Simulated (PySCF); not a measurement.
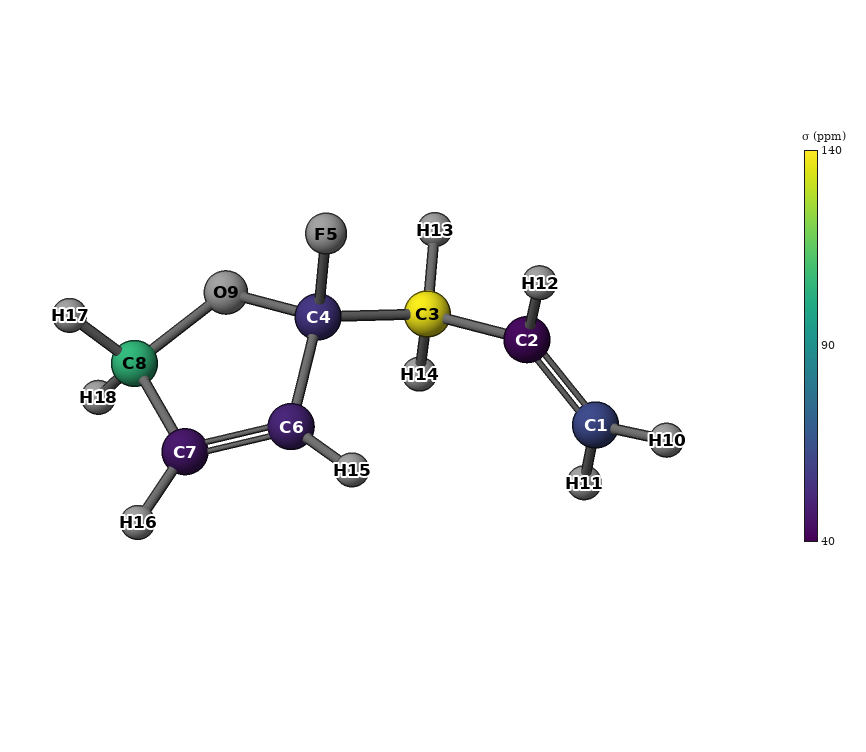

Atoms are coloured by their isotropic NMR shieldings (C only, the others grey). Geometry: an end point of a reaction path computed with GFN2-xTB. Level of theory: GIAO PBE0/pcSseg-1 NMR shielding, non-relativistic, gas phase (PySCF 2.14.0).

Give the isotropic NMR shieldings of the C atoms atom by atom.

```csv
atom,σ (ppm)
C1,62.6
C2,42.8
C3,137.8
C4,55.8
C6,50.6
C7,47.0
C8,105.9
```

The PBE0/pcSseg-1 NMR shielding run behind this (18 atoms in its input) took 29 s on one thread (processor not recorded).
